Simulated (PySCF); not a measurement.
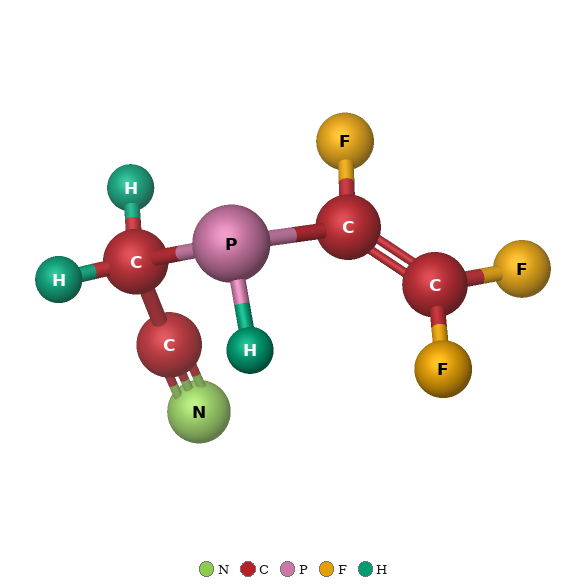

A ball-and-stick model of a molecule. Multiple sticks mark multiple bonds (one Kekulé form).

The computed structure is the end point of a GFN2-xTB optimisation. No frequency run is at hand to confirm it as a minimum.

Give the formula.

C4H3F3NP, 12 atoms: 4 carbon, 3 hydrogen, 3 fluorine, 1 nitrogen and 1 phosphorus.

Name some functional groups or characteristic bonds that it holds.

Among them: nitrile, alkene, C–F bond.

The parts below concern this one geometry. Atoms keep their numbers from picture to picture.

### Geometry

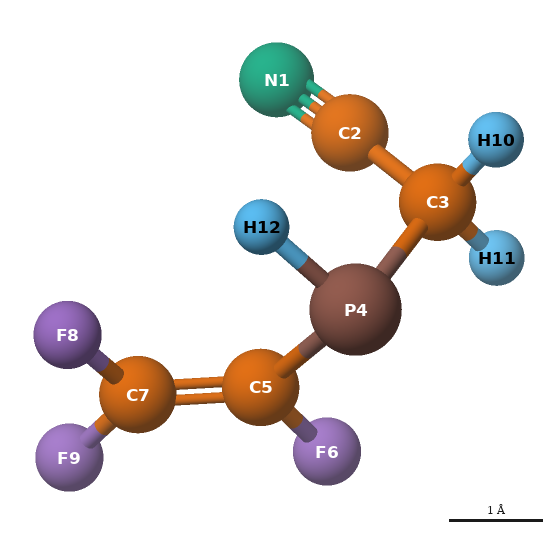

No frequency run is at hand to confirm it as a minimum.

List the bonds and their lengths.

```csv
bond,length (Å),order
N1–C2,1.143,triple
C2–C3,1.434,single
C3–P4,1.880,single
C3–H10,1.094,single
C3–H11,1.095,single
P4–C5,1.835,single
P4–H12,1.399,single
C5–F6,1.348,single
C5–C7,1.328,double
C7–F8,1.327,single
C7–F9,1.320,single
```

### Spin–spin coupling

No frequency run is at hand to confirm it as a minimum. Properties computed with B3LYP/pcJ-1 indirect spin-spin coupling, non-relativistic, gas phase (PySCF 2.14.0). Isotopes: 13C, 19F, 1H, 15N, 31P.

Give the spin–spin coupling constants of these pairs, with the number of bonds between them: C3/P4, P4/H12, C7/F8, P4/F6, C5/F9, F8/F9, P4/F8, F6/H12, F6/F8.

| pair | bonds apart | J (Hz) |
| --- | --- | --- |
| C3, P4 | 1 | −35.2 |
| P4, H12 | 1 | 212.4 |
| C7, F8 | 1 | −357.2 |
| P4, F6 | 2 | 72.3 |
| C5, F9 | 2 | 6.7 |
| F8, F9 | 2 | −18.2 |
| P4, F8 | 3 | −23.0 |
| F6, H12 | 3 | 34.5 |
| F6, F8 | 3 | −164.0 |

Density functionals are unreliable for couplings to fluorine, so those rows may be far off.

### Dipole moment

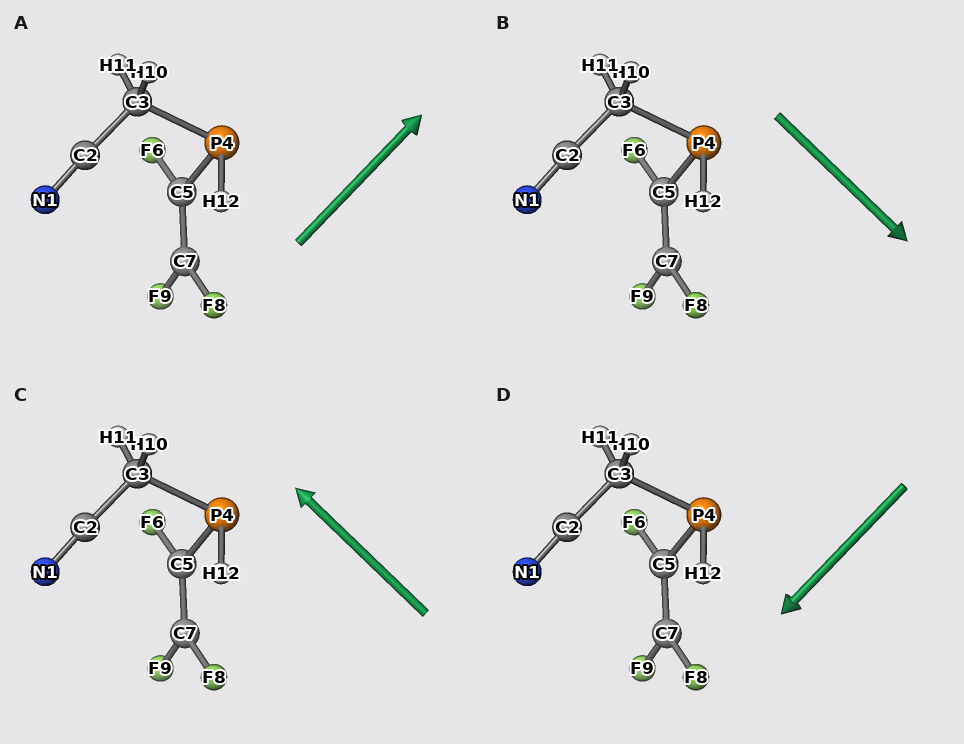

The same molecule four times, each with an arrow. No frequency run is at hand to confirm it as a minimum. Properties computed with B3LYP/pcJ-1, gas phase (PySCF 2.14.0).

Which arrow points along the dipole moment, from the negative to the positive end?

A. The dipole moment is 3.64 D; it points from the side of F9 to the side of H10 (the outermost atoms at the two ends).

### Quadrupole coupling

No frequency run is at hand to confirm it as a minimum. Electric field gradients from the ground-state density, B3LYP/pcJ-1 (PySCF 2.14.0), non-relativistic apart from any core potentials.

Give the largest field-gradient component, the quadrupole coupling constant and the asymmetry for 14N at N1 (Q = 20.44 mb).

```tsv
atom	V_zz (a.u.)	e²qQ/h (MHz)	η
N1	−0.965	−4.63	0.07
```

The geometry is semi-empirical. Around P such bond lengths and angles can be off by a tenth of an ångström or more and by several degrees, and values that hang on the shape move with them.

Run time: the B3LYP/pcJ-1 indirect spin-spin coupling run behind this (12 atoms in its input) took 2.1 min on one thread of Arm Neoverse N1, with a peak memory of 1.1 GiB. The host was shared with other jobs, which can slow a run.
